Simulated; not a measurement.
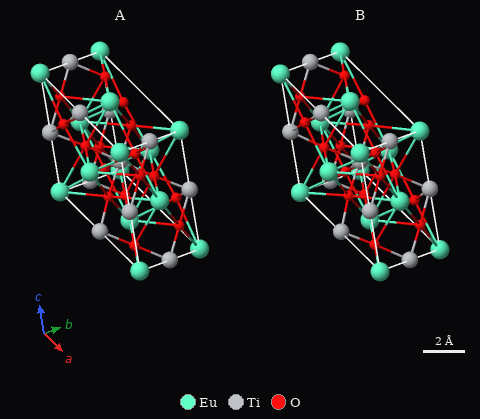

Two geometries of crystalline EuTiO₃ (a generated structure, set up in P1), drawn at one scale. One is the start of a relaxation, the other its converged end. The picture is a ball-and-stick view of the cell of the calculation, seen slightly off an axis.

The calculation used DFT PBEsol+U, scalar-relativistic, plane waves, PAW. Settings: plane-wave cutoff 420 eV; k-point mesh 3 × 3 × 3; occupations gaussian; smearing width 0.02 eV; U Eu 6.0, Ti 4.0 eV; collinear spin; atoms relaxed in a fixed cell; force threshold 0.03 eV/Å; at most 25 steps.

### Which one is relaxed?

Structure A is the relaxed one. The energy falls by 18.7 meV per atom in 3 accepted moves (4 points after the start). The largest force component goes from 1.5 to 0.0018 eV/Å. 1 step only repeated the SCF at the same geometry. The largest moves, 0.18 Å, are those of O atoms. Largest moves by element: O 0.18 Å, Eu 0.09 Å, Ti 0.07 Å. The cell stays as it was. Some distances before and after: Eu–O 2.672 → 2.875 Å, Eu–O 2.810 → 2.642 Å, Eu–O 2.577 → 2.738 Å, Eu–O 2.709 → 2.859 Å. Bond angles that change, for instance: Eu–O–Ti 94.4° → 86.6°, Eu–O–Ti 85.8° → 93.4°, O–Ti–O 173.0° → 180.0°. The space group (tolerance 0.01 Å) goes from P1 (No. 1) to Immm (No. 71).

Timing: the PBEsol+U relaxation behind this (20 atoms in its input) took 47 s of wall time on 8 threads of Intel Xeon 6975P-C (Granite Rapids), with a peak memory of 2.1 GiB. Command: `dft run input.yaml --threads 8 --pin off --max-ram 14336MiB --backend cpu --events-out ev --progress --plain --runs-dir out`. The host was shared, and the program was a development build.
